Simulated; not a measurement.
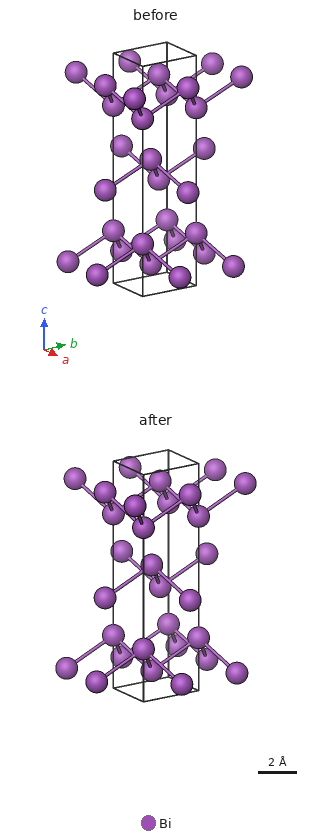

The structure of solid Bi (built on the A7 type) (coarse preliminary run) before (top) and after (bottom) a relaxation, at one scale.

A ball-and-stick model of the conventional cell (3 times the calculation's cell), seen slightly off an axis. Lengths and directions refer to the drawn axes.

Level of theory: DFT PBE, scalar-relativistic, plane waves, PAW. Settings: plane-wave cutoff 600 eV; k-point mesh 6 × 6 × 6; occupations gaussian; smearing width 0.05 eV; no spin polarisation; cell and atoms relaxed; force threshold 0.03 eV/Å; at most 60 steps.

**Describe what moved and what it gained.**

The largest moves relative to the cell, 0.062 Å, are those of Bi atoms. The volume changes by +4.5 %, with a = b 4.450 → 4.579 Å (+2.9 %), c 12.379 → 12.217 Å (−1.3 %). Some distances before and after: Bi–Bi 2.979 → 3.096 Å. The space group stays R-3m (No. 166). The energy falls by 49.4 meV per atom in 4 accepted moves (5 points after the start). The largest force component goes from 0.89 to 0.0077 eV/Å. The pressure goes from 4.12 to 0.07 GPa. The SCF was repeated once at an unchanged geometry on a basis and grid sized afresh for the cell, which shifted the energy by less than 0.05 meV per atom at most. The run took of the order of 22 core-seconds on a shared host.
